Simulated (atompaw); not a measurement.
# Sulfur: generating and testing a PAW (atompaw) potential

Aim: build the potential from the settings below, then test how well it stands in for the atom: scattering, ghost states and the plane-wave cutoff that it needs.

Program: atompaw 4.2.0.5. Reference atom: LDA (PW92), scalar-relativistic, spherical and spin-unpolarised. All values are calculated.

**1. Starting point**

The settings as typed:

```
element                 : sulfur (S, Z = 16)
type                    : PAW
frozen core             : [Ne]
valence charge          : 6
reference configuration : 3s2 3p4
partial waves           : 3s (bound): rc 1.65 bohr; 3s channel at -0.5 Ry: rc 1.65 bohr; 3p (bound): rc 1.65 bohr; 3p channel at -0.1 Ry: rc 1.65 bohr; 3d channel at -0.1 Ry: rc 1.65 bohr
local potential         : troulliermartins scheme with l = 3 at 0 Ry, radius 1.40 bohr
core correction         : smooth core density matched at 1.55 bohr
augmentation charge     : sinc compensation charge, radius 1.45 bohr; PAW radius 1.65 bohr; waves and projectors: custom rrkj vanderbiltortho
```

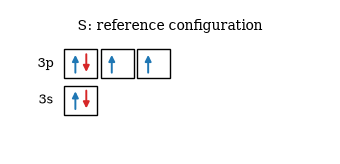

The outer shells as boxes. The arrows follow Hund's rule for the drawing; the calculation itself is spin-unpolarised.

The nodes and maxima of the atom's own shells, from an earlier all-electron run, set the scale for the radii.

All-electron outer shells of the reference configuration (LDA (PW92), scalar-relativistic, ld1.x):

```csv
shell,level (eV),outermost node (bohr),outermost maximum (bohr)
2s,-210.79,0.13,0.39
2p,-156.51,–,0.33
3s,-17.28,0.60,1.40
3p,-7.11,0.58,1.59
```

**2. Generation**

S.input

```
S 16
LDA-PW scalarrelativistic loggrid 1500 logderivrange -3 5 201
3 3 0 0 0 0
3 1 4
0 0 0
c
c
v
c
v
2
1.65 1.45 1.40 1.55
y
-0.5
n
y
-0.1
n
y
-0.1
n
custom rrkj vanderbiltortho sinc
3 0 troulliermartins
1.65
1.65
1.65
1.65
1.65
PWSCFOUT
UPFDX 0.0125d0 UPFXMIN -7.d0 UPFZMESH 16.d0
END
```

Run with:

```sh
$ atompaw < S.input > S.log
```

What the program wrote to the file S (summary file):

```text
 Completed calculations for S (AE)

 Exchange-correlation type: LDA, Perdew-Wang correlation

 Radial integration grid is logarithmic 
 r0 =   4.9965115E-04 h =   7.9944185E-03   n =      1500 rmax =   8.0000000E+01

 Scalar relativistic calculation

 AEatom converged in  28 iterations
   nz     =  16.00
   delta  =       8.277173180297E-18

 All Electron Orbital energies:         
  n  l      occupancy      energy
  1  0      2.0000000E+00 -1.7619037E+02
  2  0      2.0000000E+00 -1.5492851E+01
  3  0      2.0000000E+00 -1.2701270E+00
  2  1      6.0000000E+00 -1.1503373E+01
  3  1      4.0000000E+00 -5.2234899E-01

 Total energy
   Total                    :     -795.66408283980195

 ---
 Completed calculations for S (SC)

 Exchange-correlation type: LDA, Perdew-Wang correlation

 Radial integration grid is logarithmic 
 r0 =   4.9965115E-04 h =   7.9944185E-03   n =      1500 rmax =   8.0000000E+01

 Scalar relativistic calculation

 SCatom converged in   3 iterations
   nz     =  16.00
   delta  =       2.093725035673E-17

 Valence Electron Orbital energies:         
  n  l      occupancy      energy
   3  0      2.0000000E+00 -1.2701270E+00
   3  1      4.0000000E+00 -5.2234899E-01

 Total energy
   Total                    :     -795.66408283971555
   Valence                  :      -63.47237359767554

 PAW parameters: 
       lmax =            2
         rc =    1.6560549863399276     
        irc =         1015
   rc_shape =    1.4571557138962390     
    rc_vloc =    1.4000393147673784     
    rc_core =    1.5534262656264226     
   Vloc: Norm-conserving Troullier-Martins with l= 3;e=   0.0000E+00
   Projector type: RRKJ pseudization + Vanderbilt ortho.
   Sinc^2 compensation charge shape zeroed at   1.4572E+00

 Number of basis functions     5
 No.   n  nodes  l      Energy         Cp coeff         Occ
  1    3    2    0   -0.1270127E+01  0.2409631E+03  0.2000000E+01
  2  999    3    0   -0.5000000E+00  0.8500134E+02  0.0000000E+00
  3    3    1    1   -0.5223490E+00  0.1746409E+04  0.4000000E+01
  4  999    2    1   -0.1000000E+00  0.7019701E+03  0.0000000E+00
  5  999    0    2   -0.1000000E+00 -0.1556204E+02  0.0000000E+00

 Eigenvalues of overlap operator (in the basis of projectors):
    1        2.34367446E-01
    2        7.07124655E-01
    3        1.04395594E+02
    4        4.87797962E+02
    5        4.00027063E+03

 Orbital leakage outside PAW augmentation regions
   orb  is_core?  %out_of_sphere
   1 0    T           0.00
   2 0    T           0.02
   3 0    F          46.62
   2 1    T           0.04
   3 1    F          63.19

 Summary of PAW energies
   Total valence energy     :    -63.47240522703747
   Smooth energy            :     19.31001829901115
   One center               :    -82.78242352604862
   Smooth kinetic           :      8.10046311200627
   Vloc energy              :     -1.98542139813813
   Smooth exch-corr         :     -4.94754610416844
   One-center xc            :    -43.47493481811849

  Detected negative values for pseudo core + nhat
    which may cause trouble 
  Please try reducing rc_core and or adjusting compensation charge shape
```

Run time: 0.8 s. Hardware: 1 thread, shared host.

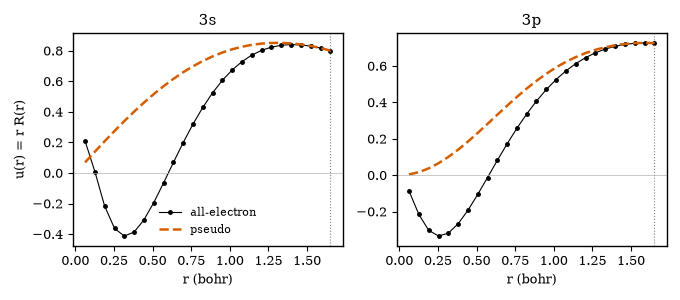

All-electron and pseudo partial waves (3s, 3p), with the matching radii dotted. The curves join 26 sampled radii.

**3. Scattering by logarithmic derivatives**

Taken from the files of the generation run. The phase is arctan(r·u′/u) with u = r·R, unwrapped, with energies in Ry. A pole is an energy at which the radial function vanishes at the test radius. The pseudo phase is shifted by a multiple of π to meet the all-electron one at the reference energy. Levels narrower than the energy grid can be missing from the poles. The last column is the largest difference on the grid between −1 and +1 Ry.

| channel | radius (bohr) | reference (Ry) | poles AE | poles PS | window around the reference with phases within 0.05 rad (Ry) | largest difference near zero (rad) |
| --- | --- | --- | --- | --- | --- | --- |
| s | 1.66 | -1.27 | 2.54 | 2.53 | the whole range | 0.000 |
| p | 1.66 | -0.52 | 3.68 | 3.66 | the whole range | 0.000 |
| d | 1.66 | -0.10 | 4.44 | none | below 4.9 | 0.010 |

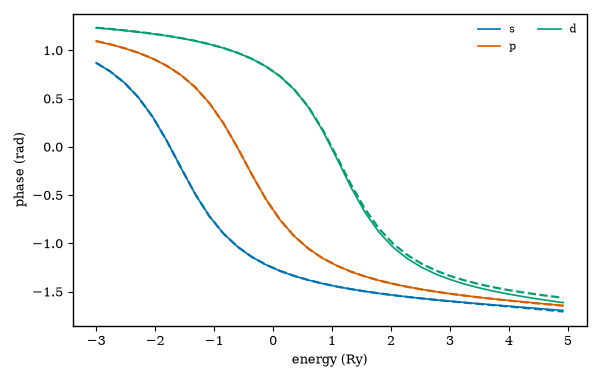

All-electron (solid) and pseudo (dashed) phases against energy.

**4. Plane-wave convergence, by spherical Bessel functions**

A separate test, outside the generator: the pseudo-atom's Hamiltonian at the reference potential is diagonalised in spherical Bessel functions j_l(qr) that vanish at 20 bohr, with q² up to the cutoff.

All-electron valence levels (Ry): 3s -1.2701, 3p -0.5223. The lowest levels of each channel (Ry) by cutoff; the last column sums, over occupied levels, occupation times the distance from the level at 400 Ry. A positive value at high cutoff is not a bound level.

| cutoff (Ry) | s #1 | p #1 | d #1 | f #1 | Σ f·Δε (mRy) |
| --- | --- | --- | --- | --- | --- |
| 8 | -1.2699 | -0.4755 | 0.0715 | 0.1175 | 188.0 |
| 10 | -1.2699 | -0.4974 | 0.0714 | 0.1175 | 100.4 |
| 15 | -1.2700 | -0.5180 | 0.0713 | 0.1175 | 18.1 |
| 18 | -1.2700 | -0.5203 | 0.0712 | 0.1175 | 8.9 |
| 21 | -1.2700 | -0.5214 | 0.0712 | 0.1175 | 4.3 |
| 25 | -1.2701 | -0.5221 | 0.0712 | 0.1175 | 1.3 |
| 30 | -1.2701 | -0.5223 | 0.0712 | 0.1175 | 0.4 |
| 35 | -1.2701 | -0.5224 | 0.0712 | 0.1175 | 0.2 |
| 40 | -1.2701 | -0.5224 | 0.0712 | 0.1175 | 0.2 |
| 400 | -1.2702 | -0.5224 | 0.0712 | 0.1175 | 0.0 |

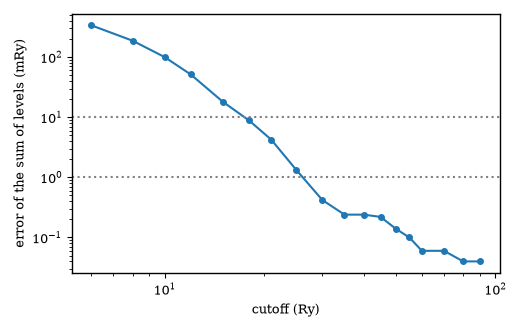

Occupation-weighted error of the valence levels against the cutoff; the dotted lines mark 10 and 1 mRy.

The sum stays within 10 mRy from 18 Ry and within 1 mRy from 30 Ry. The sum leaves out empty levels, which can need more. Ghost test: no level below the all-electron spectrum of its channel (s, p, d, f tested).

**5. What came out**

| quantity | value |
| --- | --- |
| cutoffs for 10 and 1 mRy, occupied levels | 18 Ry and 30 Ry |
| bound ghosts | none found |
| largest phase difference near zero energy, channels read | 0.010 rad |
| lowest eigenvalue of the overlap (Bessel basis) | 0.389 (s) |
| share of valence orbitals outside the PAW sphere | 3s 47 %, 3p 63 % |
| UPF file | not written |

In words: It counts as soft on the atom at that tolerance, with 18 Ry needed at the looser tolerance. The slowest occupied level is 3p: taken alone it needs 21 Ry to come within 1 mRy, against 8 Ry for 3s. No bound ghost shows below the valence levels. Near zero energy the phases of the channels with partial waves agree within 0.010 rad. The pseudo core plus compensation charge is negative at some radii, so no UPF file was written. These are tests on the free atom; a crystal test is still owed.
